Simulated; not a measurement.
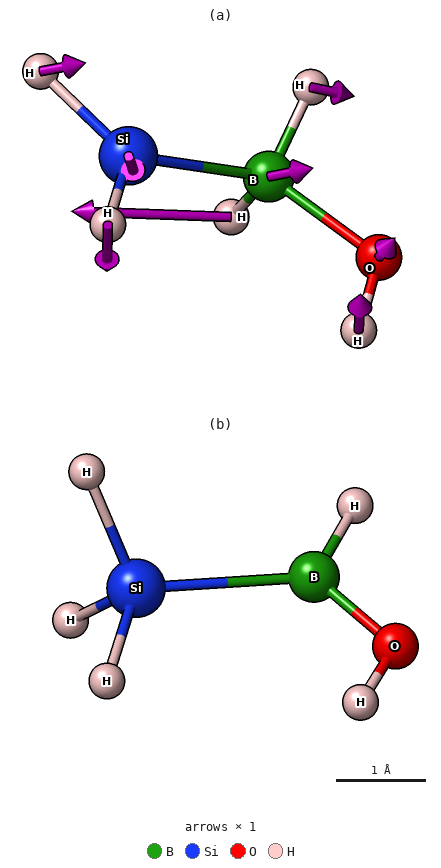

The structure of BSiH$_{5}$O before (top) and after (bottom) a relaxation, at one scale. The purple arrows give the displacements, at their true length.

Style: ball-and-stick. Shown from a free direction.

Method: RKS PBE-D4/def2-SVP. (force threshold 0.03 eV/Å; at most 250 steps)

Question: What changed between the two?

Answer: After 19 geometry steps the energy has fallen by 284.1 kJ/mol. The largest force component goes from 4.3 to 0.0057 eV/Å. An H atom moves most after the best rigid fit: 1.84 Å. By element the largest moves are H 1.84 Å, Si 0.66 Å, B 0.58 Å, O 0.41 Å. Near-neighbour distances that change, for instance: B–H 1.150 → 2.942 Å, H–Si 2.557 → 1.509 Å, B–O 1.655 → 1.359 Å, H–Si 1.420 → 1.514 Å. New bonds form: H–Si (2.56 → 1.51 Å). Bonds break: B–H (1.15 → 2.94 Å). Among the angles between lasting bonds that change: B–Si–H 123.9° → 111.8°, Si–B–H 111.6° → 121.6°, O–B–H 105.0° → 114.7°. The run took 14 s on 2 threads of Intel Xeon 6975P-C (shared host).
